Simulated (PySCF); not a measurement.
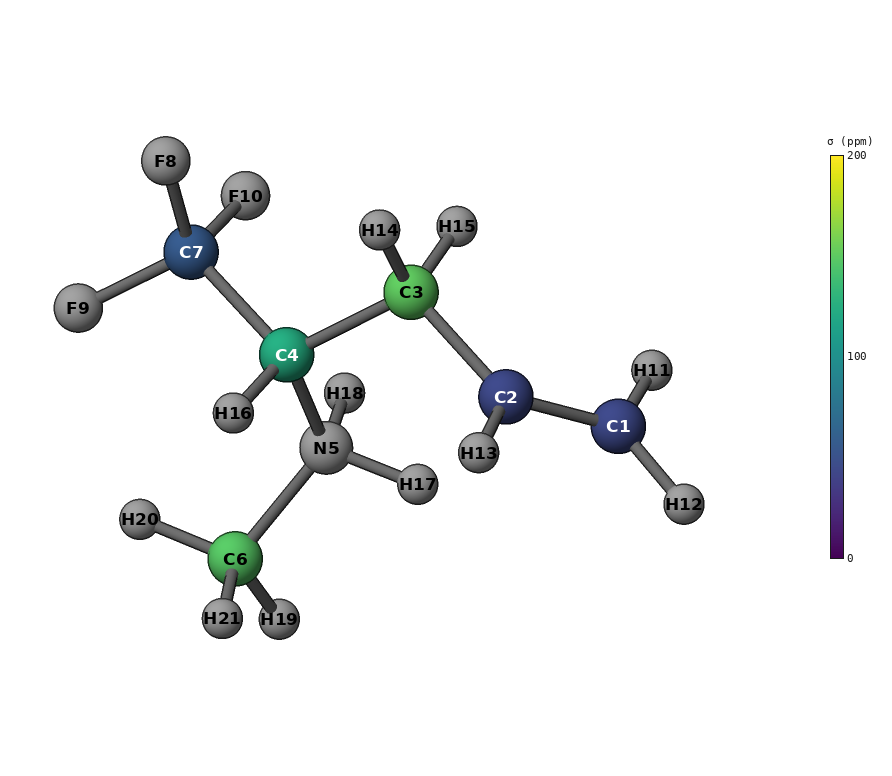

Atoms are coloured by their isotropic NMR shieldings (C only, the others grey). Charge +1, singlet. The geometry was computed by an optimisation with PBE0-D3(BJ)/def2-SVP. No frequency run is at hand to confirm it as a minimum. Method: GIAO PBE0/pcSseg-1 NMR shielding, non-relativistic, IEF-PCM dichloromethane (PySCF 2.14.0).

List the isotropic NMR shieldings of the C atoms.

```tsv
atom	σ (ppm)
C1	44.5
C2	44.0
C3	150.9
C4	123.5
C6	147.7
C7	56.4
```

Cost: the PBE0/pcSseg-1 NMR shielding run behind this (21 atoms in its input) took 69 s (wall time) on one thread (processor not recorded).
